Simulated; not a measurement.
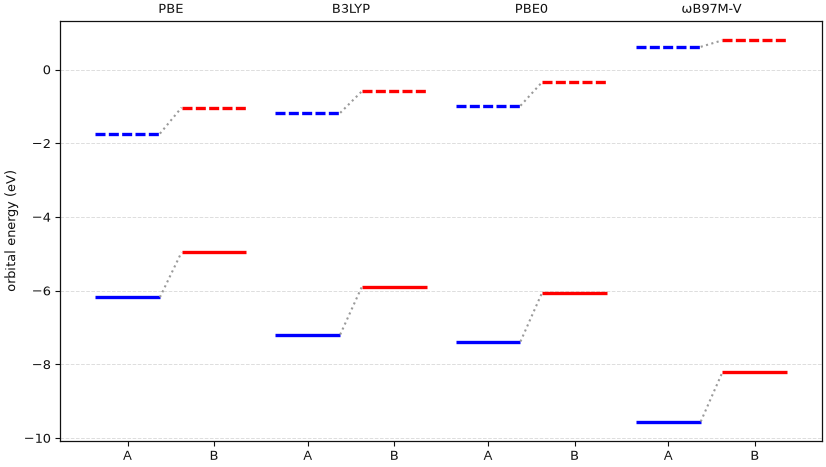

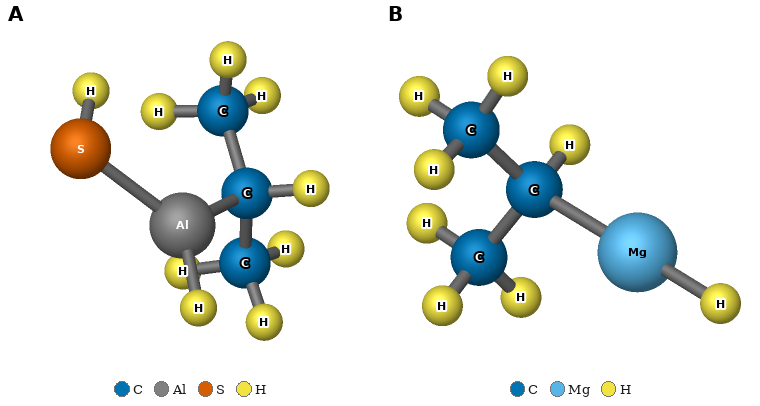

One change: A, C₃H₉AlS (SMILES C[CH](C)[AlH][SH]), becomes B, C₃H₈Mg (SMILES C[CH](C)[MgH]). AlH₂S (bound through Al) on C is replaced by MgH. HOMO (solid) and LUMO (dashed) computed in def2-TZVPP at PBE0-D4/def2-TZVP geometries, both minima by their frequencies, gas phase. Empty levels above zero depend strongly on the basis.

### What does the change do to HOMO and LUMO?

PBE: the HOMO rises by 1.22 eV, the LUMO rises by 0.71 eV, and the separation goes from 4.44 to 3.93 eV. B3LYP: the HOMO rises by 1.30 eV, the LUMO rises by 0.59 eV, and the separation goes from 6.01 to 5.30 eV. PBE0: the HOMO rises by 1.33 eV, the LUMO rises by 0.64 eV, and the separation goes from 6.40 to 5.71 eV. ωB97M-V: the HOMO rises by 1.34 eV, the LUMO rises by 0.18 eV, and the separation goes from 10.17 to 9.01 eV.

### Do the functionals agree on the effect?

They agree on the direction for both levels; the HOMO shift lies between 1.22 and 1.34 eV and the LUMO shift between 0.18 and 0.71 eV, while the separations themselves differ by up to 5.7 eV between functionals.

Known limits of this run: one conformer of each flexible molecule.
